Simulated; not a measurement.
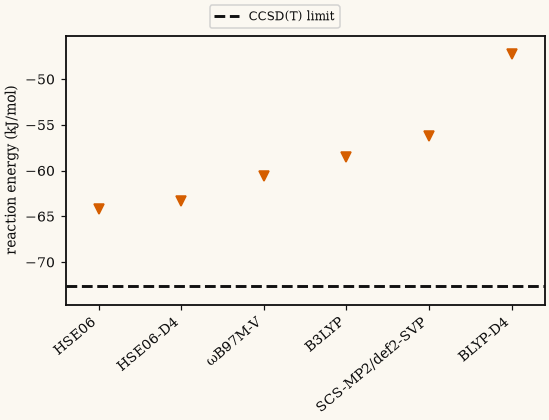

Electronic reaction energy of CH₃AlFN (F[CH]1[NH][AlH]1) + H₂ ([H][H]) → CH₄AlN ([CH2]1[NH][AlH]1) + HF (F) (SMILES in brackets) at several levels (functionals in def2-TZVPP unless a basis is named), isolated molecules at PBE0-D4 triple-zeta geometries, minima by their frequencies, no zero-point or thermal terms. The line is frozen-core CCSD(T) at the basis limit (MP2 extrapolated from triple and quadruple zeta, plus CCSD(T) less MP2 in a smaller set). No dispersion term is added to HSE06 and B3LYP. The distance of SCS-MP2/def2-SVP to the limit includes basis error.

> What range do the values span, the line included?

From −72.6 kJ/mol (CCSD(T) limit) to −47.3 kJ/mol (BLYP-D4).

> What do zero-point energy and temperature add?

Zero-point change 16.8 kJ/mol; at 298.15 K and 1 bar the CCSD(T) limit plus thermal terms gives an enthalpy of reaction of −57.2 and a free energy of −64.4 kJ/mol (harmonic PBE0-D4 modes, ideal gas).
